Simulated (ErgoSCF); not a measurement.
# BPH2O (SMILES B1OP1) at 4 levels

Wanted: a comparison of 4 runs (HF/STO-3G, HF/def2-SVP, HF/def2-TZVP, PBE0/def2-SVP) of BPH2O. 

Program for the calculation: ErgoSCF 3.8.

### Step 1. Starting point

BPH2O: 5 atoms, total charge 0, spin state singlet. SMILES: `B1OP1`. The coordinates come from a GFN2-xTB relaxation.

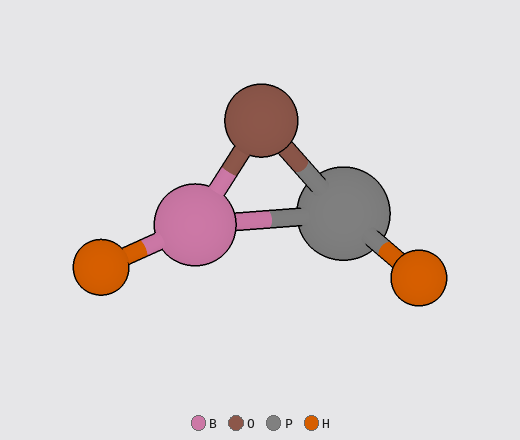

Viewed from a chosen angle; boron pink, oxygen brown, phosphorus grey, hydrogen orange.

### Step 2. A single-point energy at HF/STO-3G (run 1)

mol.xyz

```xyz
5
BH2OP
B     -0.384420    -0.557600    -0.274620
O     -0.777600     0.165150     0.751770
P      0.263110     1.172990    -0.251120
H     -0.555180    -1.629330    -0.659630
H      1.454100     0.848790     0.433600
```

input.ego

```
set_nthreads(1)
molecule "mol.xyz"
basis = "STO-3G"
scf.output_mulliken_pop = 1
spin_polarization = 0
tmpdir = "."
scf.max_number_of_iterations = 120
scf.use_diagonalization = 1
run "HF"
```

The basis set STO-3G is read from a file made from the Basis Set Exchange's data (not shown).

Launch:

```console
ergo input.ego
```

The log of the run:

```text
[...]
INSC SCF_general constructor, number of basis functions: 21
[...]
INSC Energy   1 =       -373.45943303128
[...]
INDE E_LUMO =          0.30018518344
[...]
INSC Energy  17 =       -436.28261604558  ( diff     -0.000000000006821 )
[...]
RESC CONVERGED after  17 iterations.
RESC FINAL ENERGY:       -436.28261604558
[...]
INSC SCF: dipole_moment_x [atomic units] =       0.33278086
INSC SCF: dipole_moment_y [atomic units] =      -0.06555712
INSC SCF: dipole_moment_z [atomic units] =      -0.30012050
[...]
```

It took 1.4 s on 1 thread of Arm Neoverse V2, shared host; peak memory 0.26 GiB.

### Step 3. A single-point energy at HF/def2-SVP (run 2)

ergo.in

```
set_nthreads("env")
scf.output_mulliken_pop = 1
scf.max_number_of_iterations = 120
scf.use_diagonalization = 1
tmpdir = "."
basis = "def2-SVP"
charge = 0
molecule_inline
B     -0.72644852    -1.05371129    -0.51895659
O     -1.46945103     0.31208827     1.42063941
P      0.49720584     2.21662985    -0.47454802
H     -1.04913815    -3.07898747    -1.24652004
H      2.74785076     1.60398064     0.81938525
EOF
run "HF"
```

The basis set def2-SVP is read from a file made from the Basis Set Exchange's data (not shown).

Launch:

```console
ergo ergo.in
```

The log of the run:

```text
[...]
INSC SCF_general constructor, number of basis functions: 56
[...]
INSC Energy   1 =       -191.37285526465
[...]
INDE E_LUMO =          0.11100760032
[...]
INSC Energy  19 =       -441.25288464925  ( diff     -0.000000000000114 )
[...]
RESC CONVERGED after  19 iterations.
RESC FINAL ENERGY:       -441.25288464925
[...]
INSC SCF: dipole_moment_x [atomic units] =       0.45029195
INSC SCF: dipole_moment_y [atomic units] =      -0.30408676
INSC SCF: dipole_moment_z [atomic units] =      -0.43031754
[...]
```

Run time: 9.6 s. Hardware: 1 thread of Arm Neoverse V2, shared host; peak memory 0.26 GiB.

Run 3 isn't shown in full; the table further down has it.

### Step 4. A single-point energy at PBE0/def2-SVP (run 4)

input.ego

```
set_nthreads(1)
molecule_inline Angstrom
B       -0.384420      -0.557600      -0.274620
O       -0.777600       0.165150       0.751770
P        0.263110       1.172990      -0.251120
H       -0.555180      -1.629330      -0.659630
H        1.454100       0.848790       0.433600
EOF
scf.output_mulliken_pop = 1
XC.angint = 41
XC.radint = 1e-11
scf.use_diagonalization = 1
XC.sparse_mode = 0
scf.max_number_of_iterations = 120
basis = "def2-SVP"
tmpdir = "."
run "PBE0"
```

The basis set def2-SVP is read from a file made from the Basis Set Exchange's data (not shown).

Launch:

```console
ergo input.ego
```

The log of the run:

```text
[...]
INDF Weighted mixed functional:
[...]
INSC Energy   1 =       -197.75770180997
[...]
INDE E_LUMO =         -0.02714827344
[...]
INSC Energy  33 =       -442.19108473937  ( diff      0.000000000000000 )
[...]
RESC CONVERGED after  33 iterations.
RESC FINAL ENERGY:       -442.19108473937
[...]
INSC SCF: dipole_moment_x [atomic units] =       0.35692125
INSC SCF: dipole_moment_y [atomic units] =      -0.27352389
INSC SCF: dipole_moment_z [atomic units] =      -0.26806812
[...]
```

Run time: 22 s. Hardware: 1 thread of Arm Neoverse V2, shared host; peak memory 0.26 GiB.

### Step 5. The series

```tsv
run	level	integration grid	radint	energy (Eh)	dipole moment (D)	wall time
1	HF/STO-3G	–	–	-436.282616	1.15	1.4 s
2	HF/def2-SVP	–	–	-441.252885	1.76	9.6 s
3	HF/def2-TZVP	–	–	-441.497461	1.61	2.2 min
4	PBE0/def2-SVP	Turbo	1e-11	-442.191085	1.33	22 s
```

### Step 6. Outcome

| quantity | value |
| --- | --- |
| run 4: total energy | -442.19108 Eh |
| run 4: dipole moment | 1.33 D |

The dipole moment (its size) runs from 1.15 D (HF/STO-3G) to 1.76 D (HF/def2-SVP). In run 1 the basis is minimal, so the values are rough. All runs together took 2.7 min, the longest 2.2 min.
